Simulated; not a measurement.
# Calculations on C3H7BO

**1. Relaxation**

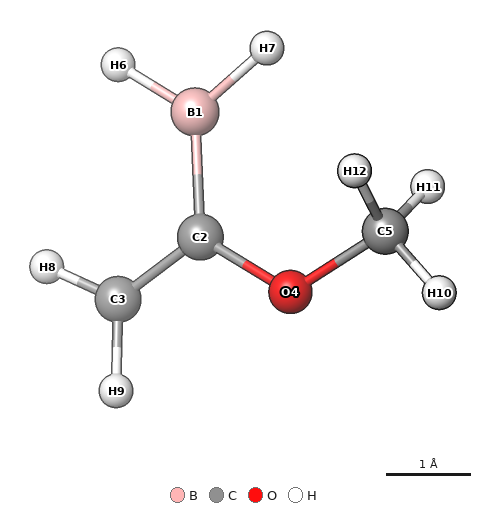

C3H7BO, before the relaxation. A ball-and-stick model, seen at a tilt.

The run was meant to prepare an end point of a later path (hydrogen shift) calculation, from a guessed geometry; whether the relaxed structure still is that end point isn't judged here.

Theory: RKS B3LYP-D4/def2-SVP.

Input file:
```yaml
crystal:
  periodic: [false, false, false]
  atoms:
    - { symbol: B, position_ang: [-1.2018, 0.754, 0.3838] }
    - { symbol: C, position_ang: [-0.1353, -0.2956, 0.5932] }
    - { symbol: C, position_ang: [-0.1747, -1.0145, 1.6977] }
    - { symbol: O, position_ang: [0.9559, -0.5236, -0.3493] }
    - { symbol: C, position_ang: [1.0172, 0.1548, -1.5985] }
    - { symbol: H, position_ang: [-2.0878, 0.9884, 1.1868] }
    - { symbol: H, position_ang: [-1.2453, 1.4609, -0.6031] }
    - { symbol: H, position_ang: [-0.8608, -0.8578, 2.4674] }
    - { symbol: H, position_ang: [0.6222, -1.7516, 1.921] }
    - { symbol: H, position_ang: [1.9015, -0.2283, -2.1009] }
    - { symbol: H, position_ang: [0.1025, 0.0037, -2.187] }
    - { symbol: H, position_ang: [1.1834, 1.2545, -1.3769] }
basis:
  gaussian: { orbitals: def2-SVP }
hamiltonian:
  xc: b3lyp
  dispersion: d4
relax:
  f_tol: 0.02
  max_steps: 50
```

Command:
```bash
dft run input.yaml --threads 2 --pin off --max-ram 3072MiB --backend cpu --events-out ev --progress --plain --runs-dir out
```

### Predict the outcome.

Over 5 accepted moves (6 points after the start) the energy falls by 8.60 kcal/mol. Largest force component: 3.2 eV/Å at the start, 0.016 eV/Å at the end. The line search rejected the trial step at point 4 of the run, counted from 0. The largest move after the best rigid fit is that of H6, 0.10 Å. Largest moves by element: H 0.10 Å, C 0.07 Å, B 0.06 Å, O 0.06 Å. Near-neighbour distances that change, for instance: C2–O4 1.460 → 1.365 Å, C3–H8 1.043 → 1.089 Å, C2–C3 1.318 → 1.359 Å, B1–C2 1.511 → 1.548 Å. Bond angles that change, for instance: C2–B1–H6 123.7° → 117.4°, H6–B1–H7 113.4° → 119.0°, O4–C5–H12 107.3° → 112.1°.

Final geometry:

```xyz
12

B    -1.1914    0.7915    0.3366
C    -0.0914   -0.2759    0.5503
C    -0.1233   -1.0031    1.6977
O     0.9215   -0.5567   -0.3202
C     1.0001    0.1580   -1.5324
H    -2.0173    0.9176    1.2039
H    -1.2595    1.4911   -0.6410
H    -0.9062   -0.8261    2.4342
H     0.6288   -1.7725    1.9027
H     1.8786   -0.2294   -2.0671
H     0.1047    0.0081   -2.1619
H     1.1323    1.2423   -1.3684
```

The end point in the same view:

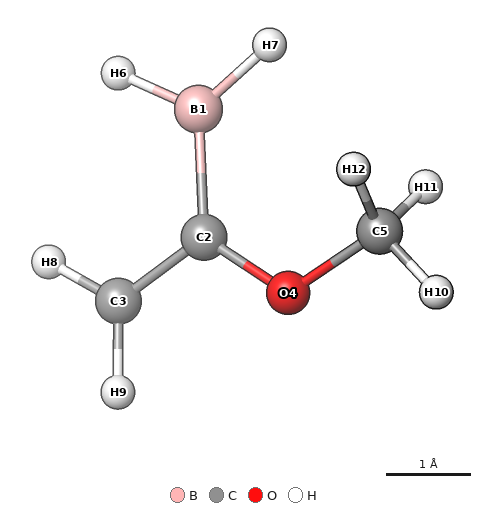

**2. Relaxation**

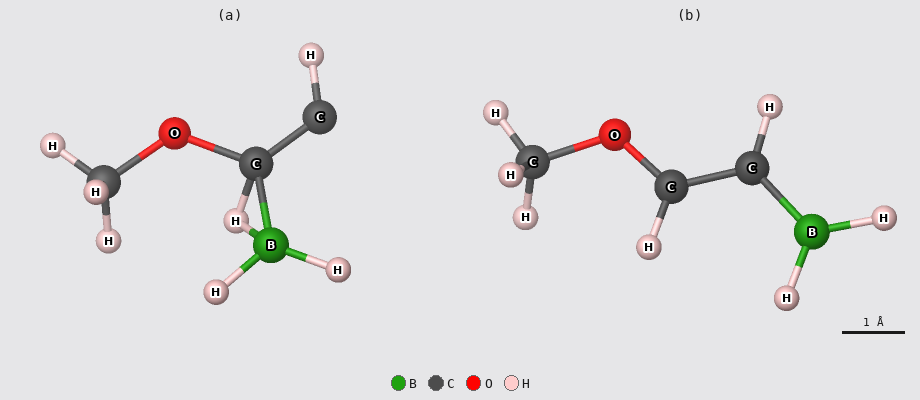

The structure of C3H7BO before (left) and after (right) a relaxation, at one scale.

Style: ball-and-stick. Shown at a tilt.

The run was meant to prepare an end point of a later path (hydrogen shift) calculation, from a guessed geometry; whether the relaxed structure still is that end point isn't judged here.

Computed with an electronic-structure code, RKS B3LYP-D4/def2-SVP.

Input
```yaml
crystal:
  periodic: [false, false, false]
  atoms:
    - { symbol: B, position_ang: [-1.2018, 0.754, 0.3838] }
    - { symbol: C, position_ang: [-0.1353, -0.2956, 0.5932] }
    - { symbol: C, position_ang: [-0.1747, -1.0145, 1.6977] }
    - { symbol: O, position_ang: [0.9559, -0.5236, -0.3493] }
    - { symbol: C, position_ang: [1.0172, 0.1548, -1.5985] }
    - { symbol: H, position_ang: [-2.0878, 0.9884, 1.1868] }
    - { symbol: H, position_ang: [-1.2453, 1.4609, -0.6031] }
    - { symbol: H, position_ang: [-0.78571, -0.31548, -0.28125] }
    - { symbol: H, position_ang: [0.6222, -1.7516, 1.921] }
    - { symbol: H, position_ang: [1.9015, -0.2283, -2.1009] }
    - { symbol: H, position_ang: [0.1025, 0.0037, -2.187] }
    - { symbol: H, position_ang: [1.1834, 1.2545, -1.3769] }
basis:
  gaussian: { orbitals: def2-SVP }
hamiltonian:
  xc: b3lyp
  dispersion: d4
relax:
  f_tol: 0.02
  max_steps: 50
```

Run as
```bash
dft run input.yaml --threads 2 --pin off --max-ram 3072MiB --backend cpu --events-out ev --progress --plain --runs-dir out
```

Describe what moved and what it gained.

The energy falls by 5.816 eV in 32 accepted moves (34 points after the start). Largest force component: 4 eV/Å at the start, 0.0015 eV/Å at the end. The line search rejected the trial steps at points 26, 29 of the run, counted from 0. The forces were under the threshold at step 30 (counted from 0), but the run went on from there. The atom that moves furthest after the best rigid fit is H7 (3.62 Å). By element the largest moves are H 3.62 Å, B 1.34 Å, C 1.02 Å, O 0.33 Å. Some distances before and after: B1–H8 1.326 → 2.694 Å, B1–C2 1.511 → 2.485 Å, B1–C3 2.431 → 1.518 Å, C2–O4 1.460 → 1.332 Å. New bonds form, among them: B1–C3 (2.43 → 1.52 Å). Bonds break, among them: B1–C2 (1.51 → 2.49 Å), B1–H8 (1.33 → 2.69 Å). Bond angles that change, for instance: O4–C2–H8 85.7° → 115.7°, C3–C2–H8 130.1° → 120.8°, H6–B1–H7 113.4° → 118.7°.

**3. Path**

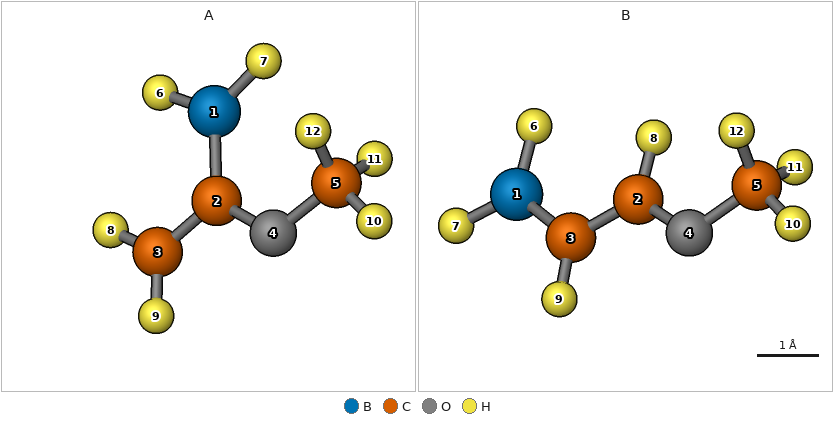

The two relaxed end points of a path for C₃H₇BO. A ball-and-stick model, seen at a tilt.

Level of theory: RKS B3LYP-D4/def2-SVP.

Run with 5 movable images; climbing image; force threshold 0.05 eV/Å; iteration limit 60.

Start:
```xyz
12

B    -1.1915    0.7913    0.3366
C    -0.0913   -0.2759    0.5503
C    -0.1231   -1.0030    1.6977
O     0.9216   -0.5566   -0.3202
C     1.0000    0.1581   -1.5324
H    -2.0174    0.9173    1.2038
H    -1.2597    1.4909   -0.6411
H    -0.9060   -0.8262    2.4342
H     0.6292   -1.7723    1.9028
H     1.8786   -0.2291   -2.0671
H     0.1047    0.0081   -2.1619
H     1.1321    1.2424   -1.3685
```

End:
```xyz
12

B    -1.7349    0.2688    1.8367
C    -0.0151   -0.0359    0.0687
C    -0.4884   -0.4011    1.2886
O     1.0686   -0.5734   -0.4903
C     1.4589   -0.0816   -1.7637
H    -2.2904    1.1208    1.1770
H    -2.1940   -0.0215    2.9159
H    -0.5238    0.7394   -0.5237
H     0.0725   -1.1790    1.8193
H     2.3334   -0.6656   -2.0777
H     0.6528   -0.2107   -2.5061
H     1.7374    0.9848   -1.7105
```

**Predict the minimum-energy path and its barrier.**

The energy climbs by 268.0 kJ/mol to image 3 and then falls by 303.8 kJ/mol, so the end point sits at −35.8 kJ/mol. Breaking: B1–C2 (1.55 → 1.72 at the top → 2.49 Å), C3–H8 (1.09 → 1.48 at the top → 2.14 Å). Forming: B1–C3 (2.49 → 1.61 at the top → 1.52 Å), C2–H8 (2.13 → 1.24 at the top → 1.10 Å). The band is converged. At the top, the vibrational analysis gives one imaginary mode (1170i cm⁻¹), as a transition state must have.

Energies of the converged images:

```
image  path (Å)  E (kJ/mol)
    0      0.00         0.0
    1      1.47         8.8
    2      2.94        77.3
    3      4.41       268.0
    4      5.75        32.8
    5      7.08       -19.8
    6      8.41       -35.8
```

The geometry at the top of the path:

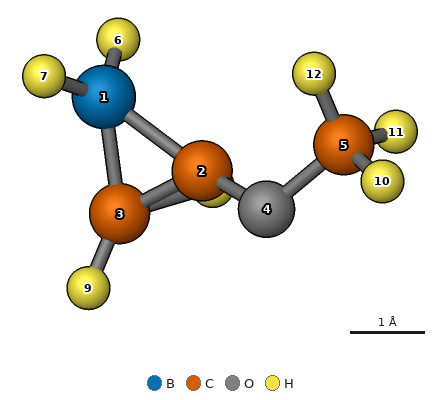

Cost: 4.4 min on 2 threads of Intel(R) Xeon(R) 6975P-C (Granite Rapids), with other jobs on the host, peak memory 0.23 GiB.
